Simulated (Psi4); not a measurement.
**Property calculation of CH₄ClGa**

- system: CH₄ClGa, SMILES [CH3][GaH][Cl]
- method: BP86/cc-pVTZ, RKS (Psi4 1.11)

The geometry comes from this level: PBE0-D4/def2-TZVP.

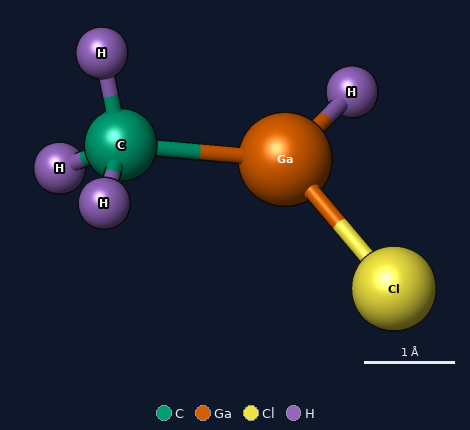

The structure as given in the input (ball-and-stick view, seen at a tilt). Sticks mark near contacts.

The input (calc.py)
```python
import psi4

psi4.set_memory(1600000000)
psi4.set_num_threads(1)
psi4.core.set_output_file('output.dat', False)

m = psi4.geometry("""
0 1
C     -0.730500     0.588300    -0.200700
Ga     0.846300    -0.538100     0.035700
Cl     0.865000    -1.794800     1.792800
H     -0.435900     1.637200    -0.283800
H     -1.418300     0.473600     0.636300
H     -1.245900     0.318700    -1.126000
H      2.119300    -0.684800    -0.854300
symmetry c1
""")

psi4.set_options({
    'puream': True,
    'scf_type': 'df',
    'dft_radial_points': 99,
    'dft_spherical_points': 590,
    'df_basis_scf': 'cc-pvqz-jkfit',
})

E, wfn = psi4.energy('bp86/cc-pVTZ', return_wfn=True)
psi4.oeprop(wfn, 'DIPOLE', 'QUADRUPOLE', 'MULLIKEN_CHARGES', 'LOWDIN_CHARGES', title='BP86')
print(f'bp86/cc-pVTZ energy: {E:.10f} Eh')
```

Hardware: 1 thread of Intel Xeon (Granite Rapids), 64 GiB of memory available, shared host.

Run as:
```bash
python calc.py
```

The program's output
```
=> Loading Basis Set <=

    Name: CC-PVTZ
    Role: ORBITAL
    Keyword: BASIS

         ---------------------------------------------------------
                                   SCF
                              RKS Reference
                        1 Threads,   1525 MiB Core
         ---------------------------------------------------------

  ==> Geometry <==

    Molecular point group: c1
    Full point group: C1

    Geometry (in Angstrom), charge = 0, multiplicity = 1:

       Center              X                  Y                   Z               Mass
    ------------   -----------------  -----------------  -----------------  -----------------
         C           -1.387784288002     1.347378125775    -0.710214233138    12.000000000000
         GA           0.189015711998     0.220978125775    -0.473814233138    68.925573500000
         CL           0.207715711998    -1.035721874225     1.283285766862    34.968852682000
         H           -1.093184288002     2.396278125775    -0.793314233138     1.007825032230
         H           -2.075584288002     1.232678125775     0.126785766862     1.007825032230
         H           -1.903184288002     1.077778125775    -1.635514233138     1.007825032230
         H            1.462015711998     0.074278125775    -1.363814233138     1.007825032230

  Running in c1 symmetry.

  Rotational constants: A =      0.46309  B =      0.10596  C =      0.08764 [cm^-1]
  Rotational constants: A =  13883.17485  B =   3176.73605  C =   2627.23176 [MHz]
  Nuclear repulsion =  245.643998609539153

  Charge       = 0
  Multiplicity = 1
  Electrons    = 58
  Nalpha       = 29
  Nbeta        = 29

  ==> Algorithm <==

  SCF Algorithm Type is DF.
  DIIS enabled.
  MOM disabled.
  Fractional occupation disabled.
  Guess Type is SAD.
  Energy threshold   = 1.00e-06
  Density threshold  = 1.00e-06
  Integral threshold = 1.00e-12

  ==> Primary Basis <==

  Basis Set: CC-PVTZ
    Blend: CC-PVTZ
    Number of shells: 61
    Number of basis functions: 163
    Number of Cartesian functions: 183
    Spherical Harmonics?: true
    Max angular momentum: 3

  ==> DFT Potential <==

   => LibXC <=

    Version 7.1.2

   => Composite Functional: BP86 <=

    BP86 GGA Exchange-Correlation Functional

    Deriv               =              1
    GGA                 =           TRUE
    Meta                =          FALSE

    Exchange Hybrid     =          FALSE
    MP2 Hybrid          =          FALSE

   => Exchange Functionals <=

    1.0000     XC_GGA_X_B88

   => Correlation Functionals <=

    1.0000     XC_GGA_C_P86

   => LibXC Density Thresholds  <==

    XC_GGA_C_P86:  1.00E-15
    XC_GGA_X_B88:  1.00E-15

   => Molecular Quadrature <=

    Radial Scheme          =       TREUTLER
    Pruning Scheme         =           NONE
    Nuclear Scheme         =       TREUTLER

    Blocking Scheme        =         OCTREE
    BS radius alpha        =              1
    Pruning alpha          =              1
    Radial Points          =             99
    Spherical Points       =            590
    Total Points           =         388674
    Total Blocks           =           2811
    Max Points             =            256
    Max Functions          =            163
    Weights Tolerance      =       1.00E-15

   => Loading Basis Set <=

    Name: CC-PVQZ-JKFIT
    Role: JKFIT
    Keyword: DF_BASIS_SCF

  ==> Integral Setup <==

  DFHelper Memory: AOs need 0.142 GiB; user supplied 0.142 GiB.
  SCF_SUBTYPE=INCORE selected. In-core MEM_DF algorithm will be used.
  Using in-core AOs.

  ==> MemDFJK: Density-Fitted J/K Matrices <==

    J tasked:                   Yes
    K tasked:                    No
    wK tasked:                   No
    Memory [MiB]:               145
    Algorithm:                 Core
    Schwarz Cutoff:           1E-12
    Mask sparsity (%):       1.1442
    Fitting Condition:        1E-10

   => Auxiliary Basis Set <=

  Basis Set: CC-PVQZ-JKFIT
    Blend: CC-PVQZ-JKFIT
    Number of shells: 172
    Number of basis functions: 676
    Number of Cartesian functions: 887
    Spherical Harmonics?: true
    Max angular momentum: 5

  Cached 50.0% of DFT collocation blocks in 0.712 [GiB].

  Minimum eigenvalue in the overlap matrix is 1.5567032289E-03.
  Reciprocal condition number of the overlap matrix is 2.2642818435E-04.
    Using symmetric orthogonalization.

  ==> Pre-Iterations <==

  SCF Guess: Superposition of Atomic Densities via on-the-fly atomic UHF (no occupation information).

   -------------------------
    Irrep   Nso     Nmo
   -------------------------
     A        163     163
   -------------------------
    Total     163     163
   -------------------------

  ==> Iterations <==

                           Total Energy        Delta E     RMS |[F,P]|

   @DF-RKS iter SAD: -2422.62636048969807   -2.42263e+03   0.00000e+00
   @DF-RKS iter   1: -2424.08240015089223   -1.45604e+00   1.44041e-02 DIIS/ADIIS
   @DF-RKS iter   2: -2369.15709287879781    5.49253e+01   5.54926e-02 DIIS/ADIIS
   @DF-RKS iter   3: -2425.48546063924096   -5.63284e+01   6.12688e-03 DIIS/ADIIS
   @DF-RKS iter   4: -2425.65183828104864   -1.66378e-01   5.05396e-03 DIIS/ADIIS
   @DF-RKS iter   5: -2425.99388133330558   -3.42043e-01   3.68817e-04 DIIS/ADIIS
   @DF-RKS iter   6: -2425.99476907090684   -8.87738e-04   3.50035e-04 DIIS/ADIIS
   @DF-RKS iter   7: -2425.99686172108841   -2.09265e-03   8.19244e-05 DIIS
   @DF-RKS iter   8: -2425.99695824864966   -9.65276e-05   1.77270e-05 DIIS
   @DF-RKS iter   9: -2425.99696206560748   -3.81696e-06   3.15567e-06 DIIS
   @DF-RKS iter  10: -2425.99696221466593   -1.49058e-07   9.67510e-07 DIIS
  Energy and wave function converged.

  ==> Post-Iterations <==

   Electrons on quadrature grid:
      Ntotal   =   57.9999992489 ; deviation = -7.511e-07

    Orbital Energies [Eh]
    ---------------------

    Doubly Occupied:

       1A   -371.091766     2A   -100.731814     3A    -45.389908
       4A    -40.234194     5A    -40.230399     6A    -40.229023
       7A     -9.902352     8A     -9.166605     9A     -6.987527
      10A     -6.983734    11A     -6.982005    12A     -5.296890
      13A     -3.629670    14A     -3.620032    15A     -3.615449
      16A     -0.773452    17A     -0.761836    18A     -0.761699
      19A     -0.758204    20A     -0.756254    21A     -0.711528
      22A     -0.633736    23A     -0.411164    24A     -0.375682
      25A     -0.373725    26A     -0.303305    27A     -0.295729
      28A     -0.282697    29A     -0.254878

    Virtual:

      30A     -0.081873    31A     -0.028955    32A      0.010824
      33A      0.045256    34A      0.075118    35A      0.081141
      36A      0.082606    37A      0.120089    38A      0.149334
      39A      0.156930    40A      0.175645    41A      0.176884
      42A      0.194189    43A      0.197612    44A      0.242261
      45A      0.272234    46A      0.285676    47A      0.307049
      48A      0.314383    49A      0.352537    50A      0.386123
      51A      0.402003    52A      0.404100    53A      0.428852
      54A      0.437355    55A      0.456730    56A      0.462058
      57A      0.509129    58A      0.528006    59A      0.537751
      60A      0.542175    61A      0.603757    62A      0.617811
      63A      0.697541    64A      0.789708    65A      0.803479
      66A      0.814049    67A      0.827856    68A      0.848075
      69A      0.853331    70A      0.870154    71A      0.900175
      72A      0.920344    73A      0.967726    74A      0.968793
      75A      0.995829    76A      1.023760    77A      1.026488
      78A      1.029285    79A      1.082948    80A      1.100222
      81A      1.107803    82A      1.150804    83A      1.205526
      84A      1.220474    85A      1.249096    86A      1.284212
      87A      1.297102    88A      1.411883    89A      1.437532
      90A      1.501780    91A      1.556778    92A      1.811780
      93A      1.852070    94A      1.872993    95A      1.877654
      96A      1.931042    97A      1.951239    98A      1.977080
      99A      2.021196   100A      2.023878   101A      2.041212
     102A      2.054106   103A      2.072784   104A      2.132783
     105A      2.164984   106A      2.202847   107A      2.211145
     108A      2.253792   109A      2.278123   110A      2.362702
     111A      2.369867   112A      2.393035   113A      2.619773
     114A      2.633938   115A      2.685410   116A      2.716799
     117A      2.754320   118A      2.818939   119A      2.871647
     120A      2.899779   121A      2.929681   122A      2.956343
     123A      2.993196   124A      3.027914   125A      3.092713
     126A      3.211058   127A      3.234763   128A      3.247395
     129A      3.292609   130A      3.318001   131A      3.336127
     132A      3.404093   133A      3.408323   134A      3.436061
     135A      3.446693   136A      3.655110   137A      3.685330
     138A      3.725603   139A      3.741522   140A      3.786327
     141A      3.833355   142A      3.881470   143A      3.903984
     144A      3.981907   145A      3.991702   146A      4.004407
     147A      4.045829   148A      4.149950   149A      4.386486
     150A      4.418695   151A      4.594068   152A      4.629923
     153A      4.790787   154A      4.858800   155A      4.939554
     156A      4.966639   157A      4.997033   158A      5.086522
     159A      5.155294   160A      5.206615   161A      5.730413
     162A      5.731048   163A     12.200482

    Final Occupation by Irrep:
              A
    DOCC [    29 ]
    NA   [    29 ]
    NB   [    29 ]

  @DF-RKS Final Energy: -2425.99696221466593

   => Energetics <=

    Nuclear Repulsion Energy =            245.6439986095391532
    One-Electron Energy =               -3862.3690522440447239
    Two-Electron Energy =                1301.2232458495959690
    DFT Exchange-Correlation Energy =    -110.4951544297566528
    Empirical Dispersion Energy =           0.0000000000000000
    VV10 Nonlocal Energy =                  0.0000000000000000
    Total Energy =                      -2425.9969622146659276

Computation Completed

Properties will be evaluated at   0.000000,   0.000000,   0.000000 [a0]

Properties computed using the SCF density matrix

 Multipole Moments:

 ------------------------------------------------------------------------------------
     Multipole            Electronic (a.u.)      Nuclear  (a.u.)        Total (a.u.)
 ------------------------------------------------------------------------------------

 L = 1.  Multiply by 2.5417464519 to convert [e a0] to [Debye]
 Dipole X            :          4.5292395           -4.8112214           -0.2819818
 Dipole Y            :         -3.3314787            3.9841687            0.6526900
 Dipole Z            :          0.8305290           -1.5108843           -0.6803553
 Magnitude           :                                                    0.9840738

 ------------------------------------------------------------------------------------

	total time  =         19 seconds =       0.32 minutes

Properties will be evaluated at   0.000000,   0.000000,   0.000000 [a0]

Properties computed using the BP86 density matrix

 Multipole Moments:

 ------------------------------------------------------------------------------------
     Multipole            Electronic (a.u.)      Nuclear  (a.u.)        Total (a.u.)
 ------------------------------------------------------------------------------------

 L = 1.  Multiply by 2.5417464519 to convert [e a0] to [Debye]
 Dipole X            :          4.5292395           -4.8112214           -0.2819818
 Dipole Y            :         -3.3314787            3.9841687            0.6526900
 Dipole Z            :          0.8305290           -1.5108843           -0.6803553
 Magnitude           :                                                    0.9840738

 L = 2.  Multiply by 1.3450342976 to convert [e a0^2] to [Debye ang]
 Quadrupole XX       :       -115.6281801           88.0602724          -27.5679077
 Quadrupole XY       :         74.6183862          -73.9297027            0.6886835
 Quadrupole XZ       :        -32.7718071           33.5386706            0.7668635
 Quadrupole YY       :       -166.4524887          139.5262950          -26.9261937
 Quadrupole YZ       :        127.0001225         -125.6702090            1.3299135
 Quadrupole ZZ       :       -182.2266253          154.1350914          -28.0915339
 Traceless XX        :         39.1409179          -39.1802805           -0.0393626
 Traceless YY        :        -11.6833907           12.2857421            0.6023514
 Traceless ZZ        :        -27.4575273           26.8945385           -0.5629888

 ------------------------------------------------------------------------------------
  Mulliken Charges: (a.u.)
   Center  Symbol    Alpha    Beta     Spin     Total
       1     C     3.14042  3.14042  0.00000 -0.28084
       2    GA    15.43029 15.43029  0.00000  0.13942
       3    CL     8.61051  8.61051  0.00000 -0.22101
       4     H     0.44662  0.44662  0.00000  0.10675
       5     H     0.43747  0.43747  0.00000  0.12505
       6     H     0.44694  0.44694  0.00000  0.10612
       7     H     0.48775  0.48775  0.00000  0.02451

   Total alpha = 29.00000, Total beta = 29.00000, Total charge =  0.00000

  Lowdin Charges: (a.u.)
   Center  Symbol    Alpha    Beta     Spin     Total
       1     C     3.00409  3.00409  0.00000 -0.00818
       2    GA    15.48147 15.48147  0.00000  0.03706
       3    CL     8.42177  8.42177  0.00000  0.15646
       4     H     0.50755  0.50755  0.00000 -0.01509
       5     H     0.50762  0.50762  0.00000 -0.01524
       6     H     0.50725  0.50725  0.00000 -0.01449
       7     H     0.57026  0.57026  0.00000 -0.14051

  Total alpha = 29.00000, Total beta = 29.00000, Total charge = -0.00000
```

Standard output
```
bp86/cc-pVTZ energy: -2425.9969622147 Eh
```

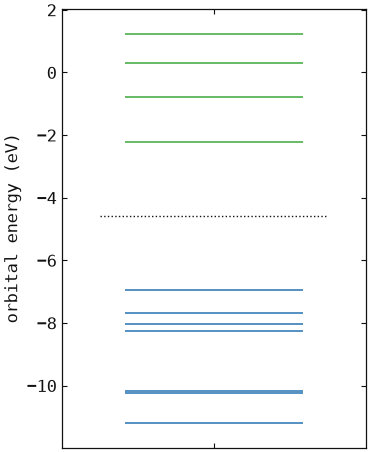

Orbital energies near the frontier; the dotted line parts filled from empty levels, and levels within 0.02 eV of each other stand side by side. Highest filled −6.94 eV, lowest empty −2.23 eV, 4.71 eV apart.

Key numbers

```tsv
quantity	value
outcome	converged
total energy	−2425.996962 hartree
basis functions	163
HOMO	−6.94 eV
LUMO	−2.23 eV
dipole moment	2.50 D
wall time	20 s
peak memory	1.5 GiB
```
